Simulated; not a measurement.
# Ionisation energy of four layers of 1T-MgBr₂

Four layers of 1T-MgBr₂ between vacuum on both sides (PBE-D3(BJ), 12 × 12 k-points in the plane). The curve is the electrostatic potential energy of an electron, averaged over planes parallel to the surface; zero is the valence edge.

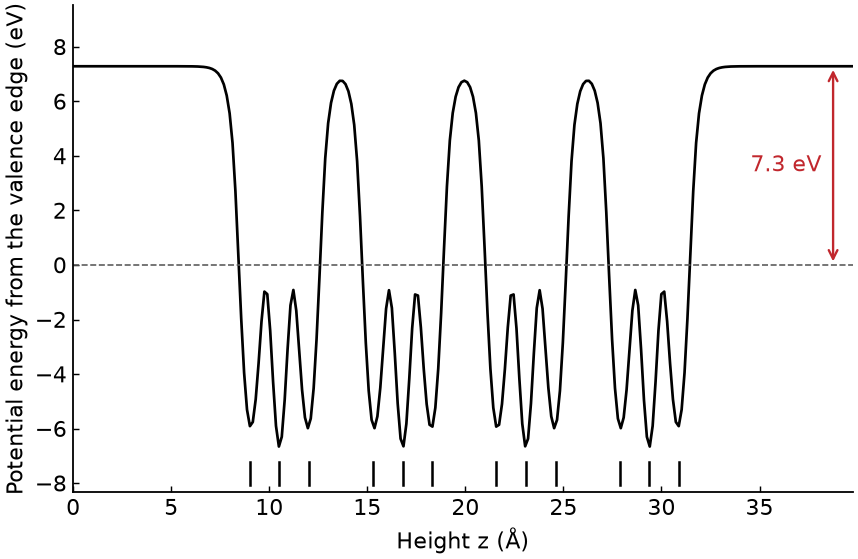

Away from the layers the potential is flat, and its height above the valence edge is the ionisation energy: 7.3 eV on both faces. The ticks at the foot mark the 12 atomic layers, 21.9 Å from the first to the last. Near the atoms the curve depends on how their cores are smoothed; only its flat parts count here. PBE puts the valence edge too high as a rule, so measured ionisation energies tend to be larger.

Unless a measurement is named, the values are calculated.

The run (SCF, bands and DOS, PBE-D3(BJ), MgBr2, 12 atoms, k-mesh 12×12×1, cutoff 420 eV) took 44 s on 4 threads of Arm Neoverse V1, shared host.
